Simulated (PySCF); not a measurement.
## Geometry relaxation, with input and output: C6H16AlO3 (charge −1)

C6H16AlO3, charge −1, computed with PBE0-D3(BJ)/ma-def2-SVP geometry optimisation, gas phase (PySCF 2.14.0).

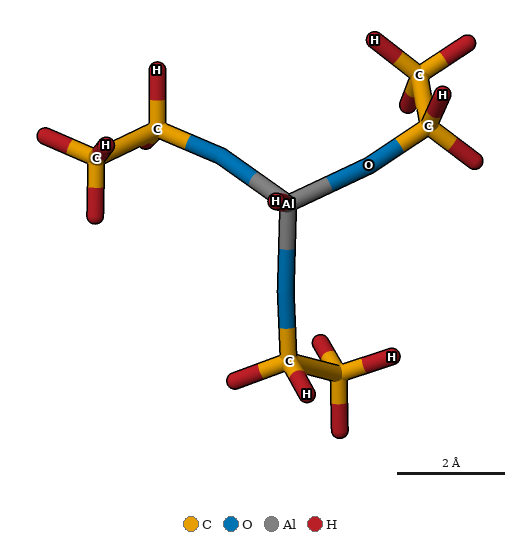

Fig. 1: The structure as given in the input (stick view, seen at a tilt). Sticks mark near contacts. Bond lengths as drawn: Al–H 1.55 Å, Al–O 1.71 to 1.72 Å, C–C 1.53 to 1.54 Å, C–H 1.09 to 1.11 Å and C–O 1.36 Å.

**Input file**
```
{"job": {"xc": "PBE0", "basis": "ma-def2-SVP", "d3": "d3bj", "grid": 1, "kind": "geom"}, "charge": -1, "multiplicity": 1}
C      2.893157    -1.192253    -1.579989
C      2.469203    -1.771256    -0.222586
O      1.446517    -1.081163     0.348728
Al     0.285579    -0.009179     0.999522
O     -1.292517    -0.667934     1.038312
C     -2.510920    -1.270013     1.020742
C     -2.689208    -2.211707    -0.178949
O      0.332845     1.520684     0.225886
C      0.183559     2.833184    -0.096097
C     -0.510452     3.628318     1.017236
H      2.050926    -1.227201    -2.266724
H      3.180592    -0.152658    -1.445994
H      3.729623    -1.753432    -1.999374
H      2.188198    -2.835522    -0.373007
H      3.355171    -1.769514     0.443644
H     -2.666171    -1.859907     1.947047
H     -3.322862    -0.512391     0.986707
H     -1.921566    -2.980829    -0.146957
H     -3.674863    -2.679020    -0.164863
H     -2.567620    -1.646135    -1.099533
H      1.172062     3.301950    -0.291757
H     -0.411135     2.947988    -1.025464
H     -1.485208     3.188163     1.209970
H     -0.627220     4.677511     0.741678
H      0.079249     3.550366     1.926361
H      0.679588     0.194801     2.487764
```

The first line tells a small driver script what to run in PySCF; the rest is the geometry in Å.

Run as:
```bash
OMP_NUM_THREADS=1 python <driver script> task.json out
```

**What the program printed**
```
step   0  E = -705.50750908  max force = 0.024407
step   1  E = -705.51746040  max force = 0.008966
step   2  E = -705.52158165  max force = 0.006338
step   3  E = -705.52276446  max force = 0.005286
step   4  E = -705.52501182  max force = 0.010175
step   5  E = -705.52619911  max force = 0.009859
step   6  E = -705.52777604  max force = 0.006352
step   7  E = -705.52903170  max force = 0.004432
step   8  E = -705.52946594  max force = 0.004294
step   9  E = -705.53015225  max force = 0.003577
step  10  E = -705.53074542  max force = 0.003699
step  11  E = -705.53136109  max force = 0.003887
step  12  E = -705.53186669  max force = 0.003299
step  13  E = -705.53214192  max force = 0.001676
step  14  E = -705.53226982  max force = 0.001616
step  15  E = -705.53238463  max force = 0.002641
step  16  E = -705.53259078  max force = 0.003461
step  17  E = -705.53284891  max force = 0.003580
step  18  E = -705.53304927  max force = 0.002022
step  19  E = -705.53321199  max force = 0.002242
step  20  E = -705.53342143  max force = 0.002707
step  21  E = -705.53366643  max force = 0.003203
step  22  E = -705.53383965  max force = 0.003386
step  23  E = -705.53409054  max force = 0.001918
step  24  E = -705.53417275  max force = 0.001219
step  25  E = -705.53422834  max force = 0.001268
step  26  E = -705.53426760  max force = 0.001448
step  27  E = -705.53427044  max force = 0.001656
step  28  E = -705.53433864  max force = 0.000890
step  29  E = -705.53439775  max force = 0.000685
step  30  E = -705.53444743  max force = 0.000776
step  31  E = -705.53450792  max force = 0.001002
step  32  E = -705.53460796  max force = 0.001046
step  33  E = -705.53442019  max force = 0.002457
step  34  E = -705.53459575  max force = 0.001180
step  35  E = -705.53465395  max force = 0.001341
step  36  E = -705.53475952  max force = 0.002258
step  37  E = -705.53481043  max force = 0.001382
step  38  E = -705.53486706  max force = 0.000748
step  39  E = -705.53489752  max force = 0.000932
step  40  E = -705.53489958  max force = 0.001378
step  41  E = -705.53490076  max force = 0.000694
step  42  E = -705.53489890  max force = 0.000277
optimisation converged
```

**Trajectory as extended XYZ (Å, eV, eV/Å), 8 of the 43 frames kept, from step=0 to step=42**
```
26
Properties=species:S:1:pos:R:3:forces:R:3 step=0 energy=-19197.83717
C     2.8932   -1.1923   -1.5800   -0.1905  -0.3349   0.7328
C     2.4692   -1.7713   -0.2226   -0.4422   0.5301  -0.1011
O     1.4465   -1.0812    0.3487    0.7160  -0.9143  -0.8156
Al    0.2856   -0.0092    0.9995    0.1419   0.1574   0.6561
O    -1.2925   -0.6679    1.0383   -1.2551  -0.5199  -0.2800
C    -2.5109   -1.2700    1.0207    0.5957   0.0762  -0.3666
C    -2.6892   -2.2117   -0.1789    0.0542   0.4871   0.6607
O     0.3328    1.5207    0.2259    0.0610   0.9674  -0.9238
C     0.1836    2.8332   -0.0961   -0.1301  -0.4112   0.5308
C    -0.5104    3.6283    1.0172    0.3723  -0.3594  -0.6039
H     2.0509   -1.2272   -2.2667   -0.3417   0.0112  -0.3599
H     3.1806   -0.1527   -1.4460    0.1539   0.4780  -0.0196
H     3.7296   -1.7534   -1.9994    0.3423  -0.1966  -0.2239
H     2.1882   -2.8355   -0.3730    0.0573  -0.1736  -0.0011
H     3.3552   -1.7695    0.4436    0.2200  -0.1095   0.0936
H    -2.6662   -1.8599    1.9470   -0.1482  -0.0857   0.1722
H    -3.3229   -0.5124    0.9867   -0.1763   0.0405   0.0573
H    -1.9216   -2.9808   -0.1470    0.3214  -0.3794  -0.0422
H    -3.6749   -2.6790   -0.1649   -0.4007  -0.2270  -0.0505
H    -2.5676   -1.6461   -1.0995    0.0311   0.1997  -0.4562
H     1.1721    3.3020   -0.2918    0.0758   0.1185  -0.1121
H    -0.4111    2.9480   -1.0255   -0.0474   0.1022  -0.2105
H    -1.4852    3.1882    1.2100   -0.4806  -0.1306   0.1298
H    -0.6272    4.6775    0.7417   -0.0768   0.4470  -0.0625
H     0.0793    3.5504    1.9264    0.2269   0.0248   0.4631
H     0.6796    0.1948    2.4878    0.3200   0.2021   1.1330
26
Properties=species:S:1:pos:R:3:forces:R:3 step=6 energy=-19198.38866
C     2.5387   -0.9184   -1.4761   -0.1837   0.0442   0.1655
C     2.3000   -1.6951   -0.1795   -0.1086   0.0135  -0.0753
O     1.0523   -1.4986    0.3784    0.1625   0.0355  -0.2866
Al    0.2933   -0.0072    0.9852    0.2223   0.0629   0.0543
O    -1.4448   -0.2162    1.0969   -0.2344   0.1378   0.0772
C    -2.4928   -1.0735    0.9336    0.1301  -0.1874  -0.1026
C    -2.2826   -2.0646   -0.2110    0.0076   0.0686   0.1023
O     0.6473    1.3269   -0.1529   -0.0766   0.2595  -0.0960
C     0.1121    2.5970   -0.2114   -0.0450  -0.1009   0.3266
C    -0.3832    3.1247    1.1385    0.0426  -0.1537  -0.0642
H     1.7946   -1.2114   -2.2332   -0.0062  -0.0508  -0.0422
H     2.3966    0.1571   -1.2981    0.0424   0.0724  -0.0120
H     3.5483   -1.1041   -1.8803    0.0395  -0.0239   0.0160
H     2.4290   -2.7715   -0.4211    0.0378  -0.1118   0.1341
H     3.1174   -1.4415    0.5379   -0.0221  -0.0036  -0.0214
H    -2.6875   -1.6561    1.8658   -0.0134  -0.0183  -0.0015
H    -3.4307   -0.5046    0.7443   -0.0341   0.0269  -0.0067
H    -1.3652   -2.6439   -0.0315    0.0366  -0.0297  -0.0151
H    -3.1361   -2.7552   -0.3186   -0.0548  -0.0190   0.0075
H    -2.1429   -1.5233   -1.1591   -0.0123   0.0180  -0.0443
H     0.8675    3.3205   -0.5887    0.0506  -0.0429  -0.1403
H    -0.7458    2.6468   -0.9214    0.0340  -0.0358  -0.0723
H    -1.1529    2.4488    1.5430   -0.0447   0.0115   0.0142
H    -0.8124    4.1365    1.0502   -0.0162   0.0600  -0.0508
H     0.4409    3.1514    1.8673    0.0288   0.0250   0.0196
H     0.9041    0.3977    2.4312    0.0173  -0.0577   0.1143
26
Properties=species:S:1:pos:R:3:forces:R:3 step=12 energy=-19198.49997
C     2.5619   -1.2129   -1.5644   -0.0466   0.0111   0.0722
C     2.2577   -1.6999   -0.1490    0.1051   0.1086  -0.0638
O     0.9506   -1.4619    0.2029   -0.1038  -0.1635   0.0336
Al    0.3824   -0.0046    1.0544   -0.0277   0.0337   0.0774
O    -1.3608   -0.1522    1.3772    0.0098  -0.0742  -0.0487
C    -2.2190   -1.2141    1.2061   -0.0138   0.0518  -0.1696
C    -2.3231   -1.6736   -0.2479    0.0069  -0.0013   0.0916
O     0.6347    1.3907   -0.0177   -0.0067   0.1572  -0.0657
C    -0.1450    2.4955   -0.2643    0.0164  -0.0158   0.1400
C    -0.4447    3.3095    0.9934    0.0063  -0.0671  -0.0171
H     1.9281   -1.7412   -2.2947    0.0002  -0.0163  -0.0168
H     2.3253   -0.1391   -1.6323    0.0191  -0.0043  -0.0053
H     3.6204   -1.3675   -1.8350    0.0380  -0.0264  -0.0122
H     2.4902   -2.7864   -0.0762   -0.0261  -0.0212  -0.0385
H     2.9744   -1.2033    0.5481   -0.0024  -0.0108   0.0029
H    -1.9263   -2.0945    1.8239    0.0115   0.0092   0.0224
H    -3.2369   -0.9253    1.5499   -0.0104  -0.0257   0.0747
H    -1.3263   -1.9669   -0.6120    0.0064  -0.0004  -0.0141
H    -3.0095   -2.5330   -0.3473   -0.0207  -0.0153  -0.0027
H    -2.6979   -0.8542   -0.8821    0.0130   0.0193  -0.0150
H     0.3662    3.1612   -0.9945    0.0058  -0.0103  -0.0462
H    -1.1183    2.2201   -0.7316    0.0025  -0.0132  -0.0183
H    -1.0086    2.6908    1.7096   -0.0066   0.0049   0.0158
H    -1.0408    4.2108    0.7679   -0.0167   0.0184  -0.0292
H     0.4935    3.6214    1.4792    0.0119   0.0096   0.0055
H     1.2371    0.1527    2.4257    0.0286   0.0421   0.0272
26
Properties=species:S:1:pos:R:3:forces:R:3 step=18 energy=-19198.53215
C     2.6107   -1.2144   -1.6374    0.0074  -0.0012  -0.0010
C     2.2771   -1.7986   -0.2676    0.1040   0.0100   0.0139
O     1.0287   -1.4359    0.1715   -0.0504   0.0233  -0.0203
Al    0.5959    0.0014    1.1418   -0.0427  -0.0501  -0.0478
O    -1.1452   -0.1709    1.4671    0.0515   0.0490   0.0852
C    -1.9535   -1.2690    1.2992   -0.0180  -0.0548  -0.0672
C    -2.4859   -1.3865   -0.1260   -0.0211   0.0200   0.0276
O     0.7796    1.5213    0.2304   -0.0212   0.0380   0.0568
C    -0.2270    2.3581   -0.1975   -0.0144  -0.0506  -0.1002
C    -0.6773    3.3405    0.8774   -0.0049   0.0177  -0.0100
H     1.8505   -1.5172   -2.3756   -0.0076  -0.0054   0.0000
H     2.6092   -0.1142   -1.5887   -0.0169   0.0091  -0.0063
H     3.5996   -1.5543   -1.9945    0.0020   0.0056   0.0114
H     2.3585   -2.9080   -0.3279   -0.0303  -0.0085  -0.0145
H     3.0797   -1.4881    0.4446   -0.0136  -0.0093  -0.0049
H    -1.4283   -2.2198    1.5432    0.0016  -0.0021   0.0153
H    -2.8201   -1.2135    1.9974    0.0030   0.0131  -0.0045
H    -1.6479   -1.5319   -0.8252    0.0117  -0.0026   0.0090
H    -3.1860   -2.2352   -0.2271    0.0081  -0.0159  -0.0127
H    -3.0159   -0.4630   -0.4124   -0.0023   0.0008   0.0083
H     0.1139    2.9324   -1.0892    0.0235   0.0298   0.0316
H    -1.1241    1.7924   -0.5345    0.0031  -0.0118   0.0080
H    -1.0924    2.7874    1.7346    0.0093  -0.0023   0.0084
H    -1.4563    4.0257    0.4973   -0.0025  -0.0001  -0.0065
H     0.1739    3.9438    1.2336    0.0087  -0.0118   0.0055
H     1.5479    0.0396    2.4548    0.0122   0.0101   0.0149
26
Properties=species:S:1:pos:R:3:forces:R:3 step=24 energy=-19198.56272
C     2.4647   -0.6896   -1.5759    0.0106   0.0014  -0.0164
C     2.1370   -1.7129   -0.4920   -0.0317  -0.0053   0.0008
O     0.9558   -1.4462    0.1589    0.0117  -0.0063   0.0082
Al    0.6419   -0.1811    1.3861   -0.0205   0.0099  -0.0232
O    -1.0906   -0.3642    1.7499    0.0151  -0.0173   0.0132
C    -1.8898   -1.4505    1.4702    0.0179  -0.0196   0.0258
C    -2.5843   -1.3262    0.1198   -0.0129   0.0072  -0.0143
O     0.8925    1.4429    0.6969   -0.0004   0.0061   0.0627
C     0.0324    2.0726   -0.1756    0.0119  -0.0086  -0.0481
C    -0.6482    3.2754    0.4647   -0.0110   0.0068  -0.0082
H     1.6659   -0.6689   -2.3356   -0.0042   0.0037   0.0109
H     2.5316    0.3178   -1.1361    0.0035   0.0035   0.0000
H     3.4189   -0.9270   -2.0804   -0.0041   0.0018   0.0042
H     2.0853   -2.7189   -0.9671    0.0156  -0.0113   0.0183
H     3.0012   -1.7626    0.2131   -0.0003   0.0070  -0.0012
H    -1.3167   -2.4043    1.4717    0.0015   0.0024  -0.0111
H    -2.6652   -1.5647    2.2624   -0.0191   0.0255  -0.0157
H    -1.8287   -1.2838   -0.6803    0.0011  -0.0042   0.0049
H    -3.2530   -2.1846   -0.0732    0.0001   0.0019  -0.0006
H    -3.1825   -0.4007    0.0786    0.0038  -0.0033   0.0037
H     0.5847    2.4174   -1.0808    0.0019   0.0148   0.0056
H    -0.7589    1.3884   -0.5548   -0.0051   0.0055   0.0011
H    -1.2600    2.9466    1.3195    0.0012  -0.0011  -0.0009
H    -1.3012    3.8022   -0.2543   -0.0015  -0.0016   0.0028
H     0.1067    3.9863    0.8390   -0.0022  -0.0029   0.0001
H     1.6259   -0.3415    2.6642    0.0170  -0.0160  -0.0228
26
Properties=species:S:1:pos:R:3:forces:R:3 step=30 energy=-19198.57020
C     2.4154   -0.7377   -1.6015    0.0048   0.0090  -0.0089
C     2.1350   -1.6897   -0.4428   -0.0354  -0.0131   0.0332
O     0.9392   -1.4279    0.1852    0.0185   0.0059  -0.0212
Al    0.6466   -0.1940    1.4509   -0.0111  -0.0037   0.0152
O    -1.0666   -0.4103    1.8759   -0.0240  -0.0097  -0.0120
C    -1.9346   -1.4095    1.4963    0.0399   0.0235   0.0380
C    -2.4685   -1.2216    0.0812   -0.0045  -0.0009  -0.0237
O     0.8732    1.4507    0.8004    0.0053  -0.0068  -0.0180
C     0.0842    2.0449   -0.1615    0.0277  -0.0139   0.0378
C    -0.7357    3.1962    0.4075    0.0010  -0.0079  -0.0026
H     1.6043   -0.7941   -2.3460    0.0011   0.0002   0.0010
H     2.4609    0.2999   -1.2349    0.0003   0.0002   0.0018
H     3.3692   -0.9805   -2.1037   -0.0022   0.0018  -0.0005
H     2.1352   -2.7321   -0.8352    0.0028   0.0023  -0.0042
H     2.9968   -1.6417    0.2645    0.0072   0.0045  -0.0040
H    -1.4623   -2.4160    1.5531   -0.0029  -0.0055  -0.0102
H    -2.7975   -1.4398    2.1999   -0.0038  -0.0026  -0.0049
H    -1.6310   -1.2507   -0.6333    0.0001  -0.0020   0.0038
H    -3.1892   -2.0147   -0.1883   -0.0037   0.0041   0.0020
H    -2.9720   -0.2451   -0.0129   -0.0012  -0.0017   0.0011
H     0.7177    2.4373   -0.9908   -0.0080   0.0071  -0.0018
H    -0.6151    1.3237   -0.6403   -0.0031   0.0011  -0.0117
H    -1.4168    2.8195    1.1868   -0.0013  -0.0029  -0.0031
H    -1.3343    3.6953   -0.3757   -0.0009  -0.0016   0.0035
H    -0.0699    3.9427    0.8709   -0.0045   0.0042  -0.0029
H     1.6813   -0.3829    2.6836   -0.0019   0.0085  -0.0075
26
Properties=species:S:1:pos:R:3:forces:R:3 step=36 energy=-19198.57869
C     2.4216   -0.7220   -1.5885   -0.0181  -0.0215   0.0331
C     2.1715   -1.6677   -0.4150    0.0524   0.0146  -0.0592
O     0.9777   -1.4212    0.2188   -0.0465  -0.0061   0.0364
Al    0.6808   -0.1783    1.4734    0.0364   0.0471  -0.0057
O    -1.0408   -0.3575    1.8772    0.0185   0.0260   0.0131
C    -1.9527   -1.2957    1.4581   -0.0839   0.0029  -0.1161
C    -2.3731   -1.1094    0.0012    0.0155  -0.0026   0.0471
O     0.9571    1.4513    0.7944   -0.0189  -0.0086   0.0335
C     0.1544    2.0481   -0.1531   -0.0406  -0.0006  -0.0791
C    -0.9311    2.9228    0.4649   -0.0001  -0.0320   0.0088
H     1.5961   -0.7944   -2.3156    0.0057  -0.0014  -0.0063
H     2.4613    0.3183   -1.2290   -0.0009  -0.0031  -0.0049
H     3.3677   -0.9584   -2.1071    0.0089  -0.0016  -0.0016
H     2.1899   -2.7146   -0.7947    0.0040   0.0032  -0.0034
H     3.0406   -1.5915    0.2813   -0.0010  -0.0064   0.0037
H    -1.5697   -2.3357    1.5697   -0.0001   0.0067   0.0210
H    -2.8673   -1.2353    2.0906    0.0171  -0.0271   0.0379
H    -1.4975   -1.2400   -0.6533    0.0039  -0.0006  -0.0049
H    -3.1496   -1.8395   -0.2899    0.0059  -0.0074  -0.0083
H    -2.7750   -0.0945   -0.1531   -0.0028   0.0035  -0.0013
H     0.7702    2.6755   -0.8380    0.0193   0.0137   0.0265
H    -0.3423    1.3024   -0.8173    0.0135   0.0029   0.0231
H    -1.5725    2.3042    1.1121   -0.0004   0.0111   0.0056
H    -1.5584    3.3975   -0.3110    0.0017   0.0032  -0.0026
H    -0.4814    3.7155    1.0853    0.0080  -0.0058   0.0015
H     1.6880   -0.3579    2.7276    0.0024  -0.0103   0.0023
26
Properties=species:S:1:pos:R:3:forces:R:3 step=42 energy=-19198.58248
C     2.4587   -0.7116   -1.5976    0.0011  -0.0027   0.0036
C     2.1961   -1.6256   -0.4039    0.0102   0.0085  -0.0143
O     0.9909   -1.3683    0.2049   -0.0078  -0.0027   0.0050
Al    0.6739   -0.1497    1.4789   -0.0032  -0.0108   0.0061
O    -1.0548   -0.3623    1.8449    0.0062   0.0097  -0.0010
C    -1.9095   -1.3493    1.4098   -0.0098  -0.0096  -0.0073
C    -2.4017   -1.1175   -0.0152   -0.0007   0.0003   0.0041
O     0.9399    1.4983    0.8516   -0.0098   0.0087  -0.0037
C     0.1681    2.1112   -0.1128    0.0014  -0.0007  -0.0010
C    -1.0199    2.8605    0.4798   -0.0011   0.0011  -0.0020
H     1.6577   -0.8228   -2.3468   -0.0019   0.0026   0.0017
H     2.4688    0.3399   -1.2700    0.0021   0.0006   0.0012
H     3.4247   -0.9426   -2.0815    0.0001  -0.0018  -0.0006
H     2.2259   -2.6817   -0.7569    0.0034  -0.0007   0.0026
H     3.0540   -1.5273    0.3031   -0.0035  -0.0011   0.0044
H    -1.4389   -2.3576    1.4470    0.0030   0.0026   0.0003
H    -2.7938   -1.4021    2.0851    0.0022  -0.0020   0.0017
H    -1.5427   -1.1238   -0.7040    0.0004  -0.0016  -0.0020
H    -3.1124   -1.9028   -0.3300   -0.0009  -0.0001  -0.0006
H    -2.9052   -0.1399   -0.0951    0.0035   0.0016  -0.0006
H     0.7897    2.8312   -0.6927    0.0009   0.0007   0.0002
H    -0.2186    1.3851   -0.8651    0.0001  -0.0003  -0.0001
H    -1.6605    2.1552    1.0314    0.0009   0.0002   0.0016
H    -1.6199    3.3544   -0.3058   -0.0012  -0.0010  -0.0010
H    -0.6708    3.6294    1.1887    0.0014  -0.0003   0.0008
H     1.6659   -0.3584    2.7414    0.0030  -0.0012   0.0009
```

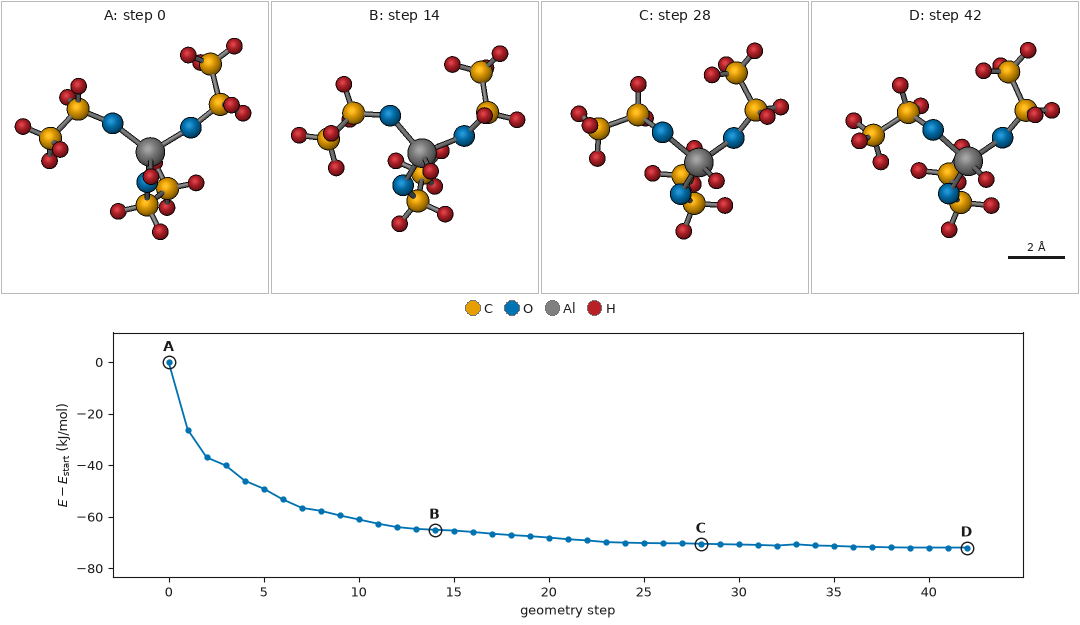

Fig. 2: Frames of the relaxation (ball-and-stick view, seen at a tilt) above the curves, on which the letters mark them (steps are counted from 0).

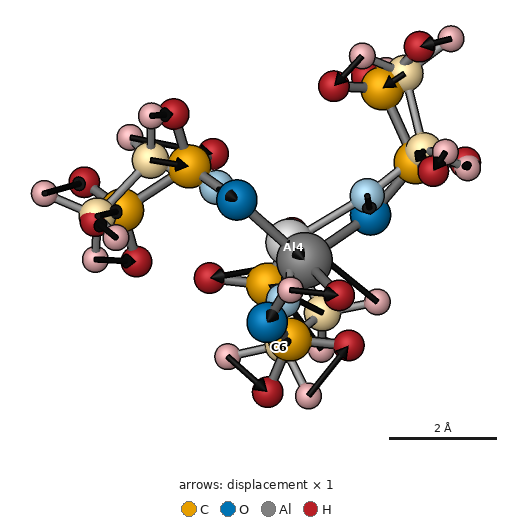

Fig. 3: Start (faint) and end (solid) with the displacements as black arrows, at true length (ball-and-stick view, seen at a tilt). The two geometries are laid on each other by the best rigid fit. The atom that moves furthest after the best rigid fit is H18 (2.13 Å). By element the largest moves are H 2.13 Å, C 1.29 Å, O 0.97 Å, Al 0.62 Å. Among the contacts that change: O3–Al4 1.709 → 1.791 Å, Al4–O5 1.711 → 1.780 Å, Al4–H26 1.553 → 1.619 Å, O5–C6 1.359 → 1.376 Å. Among the angles that change: Al4–O5–C6 175.8° → 128.6°, C2–O3–Al4 171.7° → 126.7°, Al4–O8–C9 164.8° → 125.0°. Over 42 geometry steps the energy falls by 71.9 kJ/mol. The largest force component goes from 1.3 to 0.014 eV/Å. (Atoms are counted from 1 in the order of the input.)

**Results in brief**

- outcome: converged
- total energy: −705.534899 hartree
- point group: C1
- hardware: 1 CPU thread, shared host
- wall time: 53 min
- peak memory: 1.6 GiB

Hardware used: one thread of Arm Neoverse N1. The machine was shared with other jobs.
